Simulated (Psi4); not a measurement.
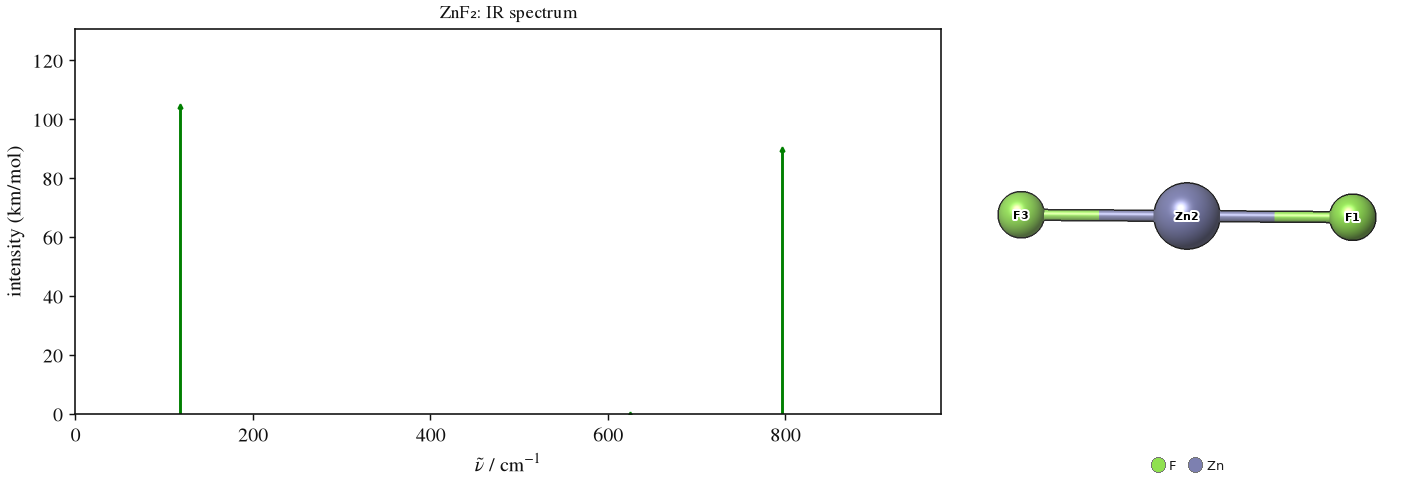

Infrared spectrum of ZnF₂, SMILES [F][Zn][F], singlet. Unscaled harmonic wavenumbers and double-harmonic intensities, M06-2X/def2-SVP in Psi4, at a geometry relaxed at this level, isolated molecule. Modes within 2 cm⁻¹ of each other count as one line, with their intensities summed.

List the modes.

Answer.
```tsv
cm⁻¹	km/mol
118.1 (×2)	104.5
625.6	0.0
796.4	89.8
```

Note: double-zeta basis.

Timing: the Psi4 run behind this (3 atoms in its input) took 30 s (wall time) on one thread of AMD EPYC 9R45 (Zen 5). Command: `psi4 -i f2zn.dat -o f2zn.out -n 1`. The host was shared, so the time is rough.
